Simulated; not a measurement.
# GaOs2 (element-swapped structure): how the settings move a single-point run

Question: which choices in the input matter for GaOs2 (element-swapped structure)?

Program: an electronic-structure code. Level of theory: reference: DFT PBE, plane waves, PAW, scalar-relativistic, no spin polarisation. These are calculated values, not measurements.

## (1) Starting point

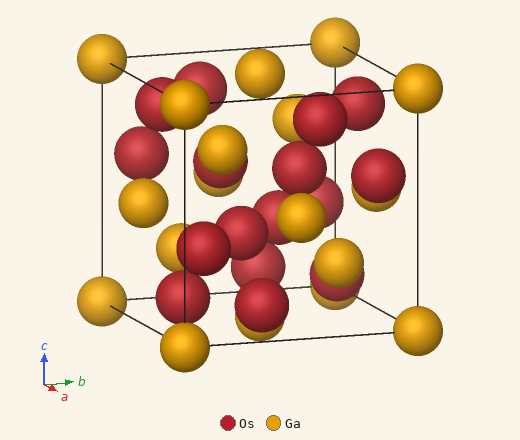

Start, viewed slightly off an axis; osmium red, gallium amber. Atoms on the faces are drawn again on the opposite ones. The cell drawn here is the conventional one.

As a file:

```
Os Ga
1.0
     0.00000    3.53778    3.53778
     3.53778    0.00000    3.53778
     3.53778    3.53778    0.00000
Os Ga
4 2
Direct
  0.62500 0.62500 0.62500
  0.12500 0.62500 0.62500
  0.62500 0.62500 0.12500
  0.62500 0.12500 0.62500
  0.00000 0.00000 0.00000
  0.25000 0.25000 0.25000
```

## (2) Baseline

Input file input.yaml:

```yaml
crystal:
  lattice:
    - [0.0, 3.53778, 3.53778]
    - [3.53778, 0.0, 3.53778]
    - [3.53778, 3.53778, 0.0]
  atoms:
    - { symbol: Os, position: [0.625, 0.625, 0.625] }
    - { symbol: Os, position: [0.125, 0.625, 0.625] }
    - { symbol: Os, position: [0.625, 0.625, 0.125] }
    - { symbol: Os, position: [0.625, 0.125, 0.625] }
    - { symbol: Ga, position: [0.0, 0.0, 0.0] }
    - { symbol: Ga, position: [0.25, 0.25, 0.25] }
  symmetry: { tolerance: 0.0003 }
kpoints:
  mp_grid: { grid: [5, 5, 5], shift: [0, 0, 0] }
magnetization:
  spin_polarized: false
scf:
  occupations: { method: fermi_dirac }
hamiltonian:
  pseudopotentials: { kind: paw }
  xc: pbe
basis:
  ecutwfc: 420
output:
  forces: true
  stress: true
  eigenvalues: true
```

Started as:

```sh
$ dft run input.yaml --threads 1 --pin off --max-ram 2560MiB --backend cpu --events-out ev --progress --plain --runs-dir out
```

Standard output, cut to the lines that bear on the results:

```text
Warning: RAYON_NUM_THREADS=1 ignored (pool sized by the plan → 1); use --threads N
[...]
Pseudopotentials: kind: paw
Pseudopotential: Os, paw, valence charge 16, recommended cutoff 420 eV (normal), Os.paw
Pseudopotential: Ga, paw, valence charge 13, recommended cutoff 420 eV (normal), Ga.paw
Functional definition: PBE
[...]
Crystal: 6 atoms, lattice volume = 88.557 Å³
Basis set: ecut = 420 eV, 1759 PW (Γ), exchange–correlation on 72×72×72 points (8 copies of the dense FFT grid, shifted against one another)
Bands: 54, of which v1, the nominal top of the filled ones, is band 45 counted from 1 (44 counted from 0)
Symmetry: 48 space group operations
Space group: Fd-3m (ITA 227), of the structure as read, at distance tolerance 1.3e-3 Å
k-points: 10 of 125
[...]
SCF iter   1: F=—  HF=-53098.987331 eV  |F-HF|=—  |Δ(HF+E_count)|=         —  Δρ=5.05e-3  dr2=2.19e-2  ethr=1.77e-3  ⟨swp⟩=5.5  Hψ=1780  notcnv=0
[...]
SCF iter   7: F=-53098.985228 eV  HF=-53098.985228 eV  |F-HF|=6.77e-10  |Δ(HF+E_count)|=   1.95e-8  Δρ=3.41e-6  dr2=5.68e-9  ethr=1.11e-10  ⟨swp⟩=4.5  Hψ=1802  notcnv=0
[...]
SCF converged after 7 iterations
Free energy (F): -53098.985228 eV
[...]
E sigma→0 (E₀):  -53098.875544 eV
Entropy (-TS):   -0.219368 eV (-36.561 meV/atom)
Fermi energy:    20.910484 eV
[...]
--- Forces (eV/Å), atoms counted from 1 ---
  atom   1  Os     0.00000000    -0.00000000    -0.00000000
  atom   2  Os     0.00000000    -0.00000000     0.00000000
  atom   3  Os     0.00000000     0.00000000     0.00000000
  atom   4  Os     0.00000000     0.00000000    -0.00000000
  atom   5  Ga    -0.00000000    -0.00000000     0.00000000
  atom   6  Ga    -0.00000000     0.00000000     0.00000000
[...]
--- Stress (GPa, compression-positive) ---
       27.756576       0.000000       0.000000
        0.000000      27.756576       0.000000
        0.000000      -0.000000      27.756576
  P = ⅓ Tr σ = 27.7566 GPa (277.566 kbar)
--- Band table (eV; the first three rows and the last of 10) ---
[...]
```

Wall time 3.2 s (1 thread of Arm Neoverse V1, shared host); peak memory 0.36 GiB.

## (3) Changed: mp_grid.grid [3, 3, 3], eigensolver.kind davidson, basis.precision f64

Changes to input.yaml since step 2:

```diff
@@ -14,3 +14,3 @@
 kpoints:
-  mp_grid: { grid: [5, 5, 5], shift: [0, 0, 0] }
+  mp_grid: { grid: [3, 3, 3], shift: [0, 0, 0] }
 magnetization:
@@ -19,2 +19,3 @@
   occupations: { method: fermi_dirac }
+  eigensolver: { kind: davidson }
 hamiltonian:
@@ -24,2 +25,3 @@
   ecutwfc: 420
+  precision: f64
 output:
@@ -28 +30,5 @@
   eigenvalues: true
+  write_density: true
+  write_potential: true
+  elf: true
+  volumetric_format: npy
```

Started as:

```sh
$ dft run input.yaml --threads 1 --pin off --max-ram 2560MiB --backend cpu --events-out ev --progress --plain --runs-dir out
```

Standard output, cut to the lines that bear on the results:

```text
Warning: RAYON_NUM_THREADS=1 ignored (pool sized by the plan → 1); use --threads N
[...]
[... 4 set-up lines as earlier in the session ...]
[...]
Crystal: 6 atoms, lattice volume = 88.557 Å³
Basis set: ecut = 420 eV, 1759 PW (Γ), exchange–correlation on 72×72×72 points (8 copies of the dense FFT grid, shifted against one another)
Bands: 54, of which v1, the nominal top of the filled ones, is band 45 counted from 1 (44 counted from 0)
[... 2 set-up lines as earlier in the session ...]
k-points: 4 of 27
[...]
SCF iter   1: F=—  HF=-53098.689943 eV  |F-HF|=—  |Δ(HF+E_count)|=         —  Δρ=9.73e-3  dr2=1.76e-1  ethr=1.77e-3  ⟨swp⟩=5.5  Hψ=850  notcnv=0
[...]
SCF iter   8: F=-53098.650579 eV  HF=-53098.650579 eV  |F-HF|=8.08e-9  |Δ(HF+E_count)|=   4.85e-8  Δρ=4.07e-6  dr2=1.64e-8  ethr=4.22e-10  ⟨swp⟩=3.2  Hψ=449  notcnv=0
[...]
SCF converged after 8 iterations
Free energy (F): -53098.650579 eV
[...]
E sigma→0 (E₀):  -53098.529083 eV
Entropy (-TS):   -0.242991 eV (-40.498 meV/atom)
Fermi energy:    20.899380 eV
[...]
--- Forces (eV/Å), atoms counted from 1 ---
  atom   1  Os     0.00000000    -0.00000000     0.00000000
  atom   2  Os     0.00000000     0.00000000     0.00000000
  atom   3  Os     0.00000000    -0.00000000     0.00000000
  atom   4  Os     0.00000000    -0.00000000    -0.00000000
  atom   5  Ga    -0.00000000     0.00000000     0.00000000
  atom   6  Ga    -0.00000000     0.00000000    -0.00000000
[...]
--- Stress (GPa, compression-positive) ---
       30.285906       0.000000      -0.000000
       -0.000000      30.285906      -0.000000
       -0.000000       0.000000      30.285906
  P = ⅓ Tr σ = 30.2859 GPa (302.859 kbar)
--- Band table (eV) ---
[...]
```

Wall time 2.9 s (1 thread of Arm Neoverse V1, shared host); peak memory 0.33 GiB.

Changing the k-point mesh, solver and arithmetic precision moves the energy by +55.8 meV/atom, and the pressure goes from 27.8 to 30.3 GPa. Sampling errors of the energy have no fixed sign. Of the settings changed, the mesh is the one that moves energies this far. The variant is not converged in its settings.

## (4) Variant: occupations.method methfessel_paxton, occupations.width 0.1, ecutrho_ratio 8

Changes to input.yaml since step 2:

```diff
@@ -18,3 +18,3 @@
 scf:
-  occupations: { method: fermi_dirac }
+  occupations: { method: methfessel_paxton, width: 0.1 }
 hamiltonian:
@@ -24,2 +24,3 @@
   ecutwfc: 420
+  ecutrho_ratio: 8
 output:
```

Started as:

```sh
$ dft run input.yaml --threads 1 --pin off --max-ram 2560MiB --backend cpu --events-out ev --progress --plain --runs-dir out
```

Standard output, cut to the lines that bear on the results:

```text
Warning: RAYON_NUM_THREADS=1 ignored (pool sized by the plan → 1); use --threads N
[...]
[... 4 set-up lines as earlier in the session ...]
[...]
Crystal: 6 atoms, lattice volume = 88.557 Å³
Basis set: ecut = 420 eV, 1759 PW (Γ), exchange–correlation on 96×96×96 points (8 copies of the dense FFT grid, shifted against one another)
Bands: 54, of which v1, the nominal top of the filled ones, is band 45 counted from 1 (44 counted from 0)
[... 2 set-up lines as earlier in the session ...]
k-points: 10 of 125
[...]
SCF iter   1: F=—  HF=-53098.869703 eV  |F-HF|=—  |Δ(HF+E_count)|=         —  Δρ=5.09e-3  dr2=2.43e-2  ethr=1.77e-3  ⟨swp⟩=5.4  Hψ=1782  notcnv=0
[...]
SCF converged after 7 iterations
Stability not checked: this state was not tested for a lower state beside it, because cold or Methfessel-Paxton smearing, or corrected tetrahedra, fill the levels in a way that the test cannot read (fill_not_monotonic; see scf.lower_state_search)
Free energy (F): -53098.866578 eV
[...]
E sigma→0 (E₀):  -53098.865335 eV
Entropy (-TS):   -0.004972 eV (-0.829 meV/atom)
Fermi energy:    20.913852 eV
[...]
--- Forces (eV/Å), atoms counted from 1 ---
  atom   1  Os     0.00000000    -0.00000000     0.00000000
  atom   2  Os     0.00000000    -0.00000000    -0.00000000
  atom   3  Os     0.00000000    -0.00000000     0.00000000
  atom   4  Os     0.00000000    -0.00000000     0.00000000
  atom   5  Ga    -0.00000000     0.00000000     0.00000000
  atom   6  Ga    -0.00000000     0.00000000     0.00000000
[...]
--- Stress (GPa, compression-positive) ---
       27.377238      -0.000000      -0.000000
       -0.000000      27.377238      -0.000000
        0.000000      -0.000000      27.377238
  P = ⅓ Tr σ = 27.3772 GPa (273.772 kbar)
--- Band table (eV; the first three rows and the last of 10) ---
[...]
```

It took 3.5 s on 1 thread of Arm Neoverse V1, shared host; peak memory 0.43 GiB.

Changing the smearing and numerical grids moves the energy by +1.7 meV/atom (σ→0 values), and the pressure goes from 27.8 to 27.4 GPa.

## (5) Changing settings: ecutwfc 200 eV

Changes to input.yaml since step 2:

```diff
@@ -23,3 +23,3 @@
 basis:
-  ecutwfc: 420
+  ecutwfc: "200 eV"
 output:
```

Started as:

```sh
$ dft run input.yaml --threads 1 --pin off --max-ram 2560MiB --backend cpu --events-out ev --progress --plain --runs-dir out
```

Standard output, cut to the lines that bear on the results:

```text
Warning: basis.ecutwfc = 200 eV is below the records' recommended 420 eV, and the density's cutoff is lower with it unless basis.ecutrho_ratio is high enough to keep the records' density cutoff: compare with a run at a higher cutoff
Warning: RAYON_NUM_THREADS=1 ignored (pool sized by the plan → 1); use --threads N
[...]
[... 4 set-up lines as earlier in the session ...]
[...]
Crystal: 6 atoms, lattice volume = 88.557 Å³
Basis set: ecut = 200 eV, 537 PW (Γ), exchange–correlation on 48×48×48 points (8 copies of the dense FFT grid, shifted against one another)
Bands: 54, of which v1, the nominal top of the filled ones, is band 45 counted from 1 (44 counted from 0)
[... 2 set-up lines as earlier in the session ...]
k-points: 10 of 125
[...]
SCF iter   1: F=—  HF=-53060.575524 eV  |F-HF|=—  |Δ(HF+E_count)|=         —  Δρ=1.02e-1  dr2=5.57e0  ethr=1.77e-3  ⟨swp⟩=5.5  Hψ=1701  notcnv=0
[...]
SCF iter   8: F=-53054.196285 eV  HF=-53054.196285 eV  |F-HF|=2.62e-10  |Δ(HF+E_count)|=   3.31e-8  Δρ=3.20e-6  dr2=6.13e-9  ethr=1.11e-10  ⟨swp⟩=4.9  Hψ=1533  notcnv=0
[...]
SCF converged after 8 iterations
Free energy (F): -53054.196285 eV
[...]
E sigma→0 (E₀):  -53054.080231 eV
Entropy (-TS):   -0.232108 eV (-38.685 meV/atom)
Fermi energy:    20.829271 eV
[...]
--- Forces (eV/Å), atoms counted from 1 ---
  atom   1  Os     0.00000000    -0.00000000    -0.00000000
  atom   2  Os     0.00000000     0.00000000    -0.00000000
  atom   3  Os     0.00000000    -0.00000000     0.00000000
  atom   4  Os     0.00000000    -0.00000000     0.00000000
  atom   5  Ga    -0.00000000    -0.00000000     0.00000000
  atom   6  Ga    -0.00000000    -0.00000000    -0.00000000
[...]
--- Stress (GPa, compression-positive) ---
       15.713114      -0.000000      -0.000000
       -0.000000      15.713114       0.000000
       -0.000000       0.000000      15.713114
  P = ⅓ Tr σ = 15.7131 GPa (157.131 kbar)
--- Band table (eV; the first three rows and the last of 10) ---
[...]
```

It took 1.4 s on 1 thread of Arm Neoverse V1, shared host; peak memory 0.28 GiB.

Changing the cutoff moves the energy by +7.46 eV/atom, and the pressure goes from 27.8 to 15.7 GPa. The lower cutoff gives the higher energy: the smaller basis describes the state less well. The log warns that the cutoff is under what these potentials recommend, so the shift is basis error. Cost: 8 SCF cycles against 7, 1.4 s against 3.2 s. These settings are too coarse to quote as the system's properties.

## (6) Changed: chi_scale 0.1

Changes to input.yaml since step 2:

```diff
@@ -19,2 +19,3 @@
   occupations: { method: fermi_dirac }
+  initial_density: { chi_scale: 0.1 }
 hamiltonian:
@@ -28 +29,5 @@
   eigenvalues: true
+  write_density: true
+  write_potential: true
+  elf: true
+  volumetric_format: npy
```

Started as:

```sh
$ dft run input.yaml --threads 1 --pin off --max-ram 2560MiB --backend cpu --events-out ev --progress --plain --runs-dir out
```

Standard output, cut to the lines that bear on the results:

```text
Warning: RAYON_NUM_THREADS=1 ignored (pool sized by the plan → 1); use --threads N
[...]
[... 4 set-up lines as earlier in the session ...]
[...]
Crystal: 6 atoms, lattice volume = 88.557 Å³
Basis set: ecut = 420 eV, 1759 PW (Γ), exchange–correlation on 72×72×72 points (8 copies of the dense FFT grid, shifted against one another)
Bands: 54, of which v1, the nominal top of the filled ones, is band 45 counted from 1 (44 counted from 0)
[... 2 set-up lines as earlier in the session ...]
k-points: 10 of 125
[...]
SCF iter   1: F=—  HF=-53099.528337 eV  |F-HF|=—  |Δ(HF+E_count)|=         —  Δρ=5.69e-2  dr2=1.64e0  ethr=3.10e-3  ⟨swp⟩=5.5  Hψ=1717  notcnv=0
[...]
SCF iter   8: F=-53098.985228 eV  HF=-53098.985228 eV  |F-HF|=1.06e-9  |Δ(HF+E_count)|=   3.20e-7  Δρ=7.57e-6  dr2=4.21e-8  ethr=1.11e-10  ⟨swp⟩=8.7  Hψ=3486  notcnv=0
[...]
SCF converged after 8 iterations
Free energy (F): -53098.985228 eV
[...]
E sigma→0 (E₀):  -53098.875545 eV
Entropy (-TS):   -0.219366 eV (-36.561 meV/atom)
Fermi energy:    20.910445 eV
[...]
--- Forces (eV/Å), atoms counted from 1 ---
  atom   1  Os     0.00000000    -0.00000000    -0.00000000
  atom   2  Os     0.00000000    -0.00000000    -0.00000000
  atom   3  Os     0.00000000    -0.00000000    -0.00000000
  atom   4  Os     0.00000000     0.00000000    -0.00000000
  atom   5  Ga    -0.00000000     0.00000000     0.00000000
  atom   6  Ga    -0.00000000     0.00000000     0.00000000
[...]
--- Stress (GPa, compression-positive) ---
       27.756308      -0.000000       0.000000
       -0.000000      27.756308      -0.000000
        0.000000      -0.000000      27.756308
  P = ⅓ Tr σ = 27.7563 GPa (277.563 kbar)
--- Band table (eV; the first three rows and the last of 10) ---
[...]
```

Run time: 4.7 s. Hardware: 1 thread of Arm Neoverse V1, shared host; peak memory 0.35 GiB.

Same state: the changed start leaves the energy within 0.5 meV/atom.

## (7) Comparison

```
                                                                            run     ending        energy change  pressure (GPa)  gap (eV)  force (eV/Å)  cycles   time
                                                                      reference  converged                    0            27.8      0.00          0.00       7  3.2 s
      1: mp_grid.grid [3, 3, 3], eigensolver.kind davidson, basis.precision f64  converged       +55.8 meV/atom            30.3      0.00          0.00       8  2.9 s
2: occupations.method methfessel_paxton, occupations.width 0.1, ecutrho_ratio 8  converged  +1.7 meV/atom (σ→0)            27.4      0.00          0.00       7  3.5 s
                                                              3: ecutwfc 200 eV  converged        +7.46 eV/atom            15.7      0.00          0.00       8  1.4 s
                                                               4: chi_scale 0.1  converged         0.0 meV/atom            27.8      0.00          0.00       8  4.7 s
```

Times don't compare one to one where runs were asked for different outputs or read a saved state (see the inputs); cycles may leave out searches for a lower state.

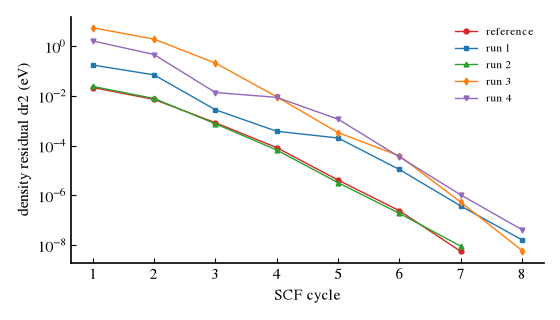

Residual by cycle in the longest SCF loop of each run; runs are numbered as in the table.

Run 3 ran under the cutoff that the potentials recommend, as the log warns, so basis error is mixed into its values. The structure is not at rest: the sound run finds 28 GPa, so these are no properties of the relaxed crystal. 

Caveats on the reference run: it is run without spin, though an odd electron count or open d shells could carry moments; its mesh is coarse for a cell with so small a gap or none; the structure is made up and not relaxed.
